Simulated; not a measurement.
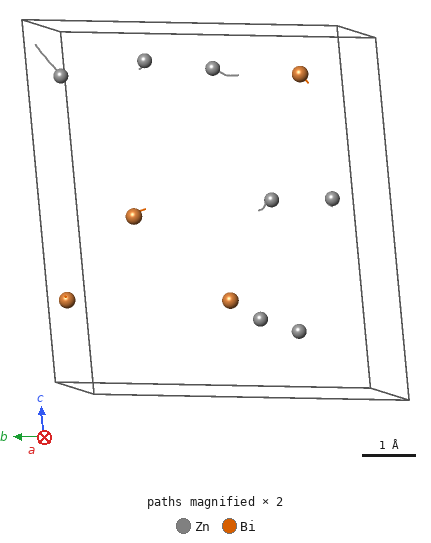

Molecular dynamics of an amorphous cell of composition Zn3Bi2 (10 atoms in the cell), 90 fs long. Lines trace each atom's path, in the colour of its element; spheres stand at the starting positions. The excursions are magnified 2 times. Seen from a free direction in the simulation cell.

Theory: DFT, PAW plane waves, PBE. Run with plane-wave cutoff 420 eV; k-point mesh 2 × 3 × 2; cold smearing 0.15 eV; Langevin thermostat (NVT); set temperature 300 K; time step 1.5 fs.

What do the traces tell about the motion?

In the second half of the run the atoms are, in the root-mean-square, this far from where they began (common drift taken out): Zn 0.20 Å, Bi 0.10 Å. The run lasts only 90 fs, too short to tell vibration from diffusion. The mean temperature in the second half is 363 K (standard deviation 34 K). The potential energy still changes at the end, so equilibrium isn't shown. The potential energy in the second half lies on average 5.2 meV per atom below the first frame.

Limits of the set-up: the k-point mesh may be coarse for a cell with partly filled bands; the periodic images lie only 6.1 Å apart, so the values are limited by the cell's size.

Cost: 22 min on 2 threads of Arm Neoverse N1, with other jobs on the host, peak memory 0.8 GiB.
